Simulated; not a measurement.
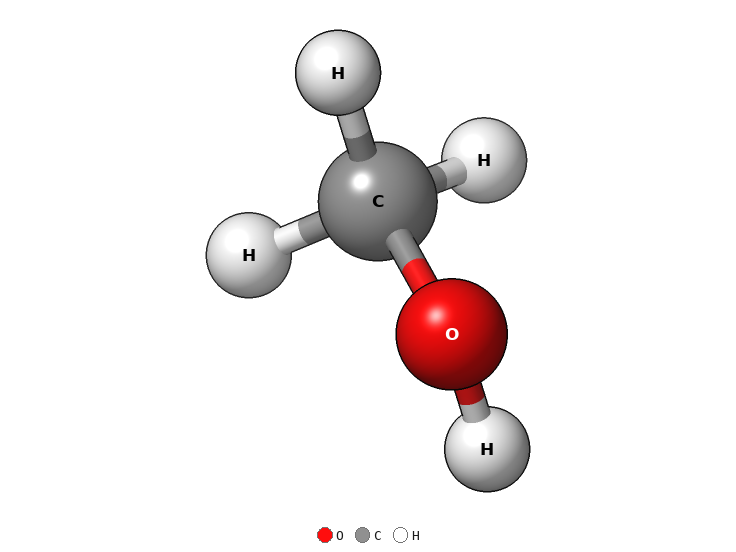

Figure made from data computed with an electronic-structure code.

What does the picture show?

It has 6 atoms: 1 carbon, 4 hydrogen and 1 oxygen (CH4O). This geometry has Cs symmetry. Coordination: 1 O bent; 1 C tetrahedral.

The PBE0-D4/def2-TZVP relaxation behind this (6 atoms in its input) took 1.5 s (wall time) on 8 threads of Arm Neoverse V2. The host was shared, and the program was a development build.
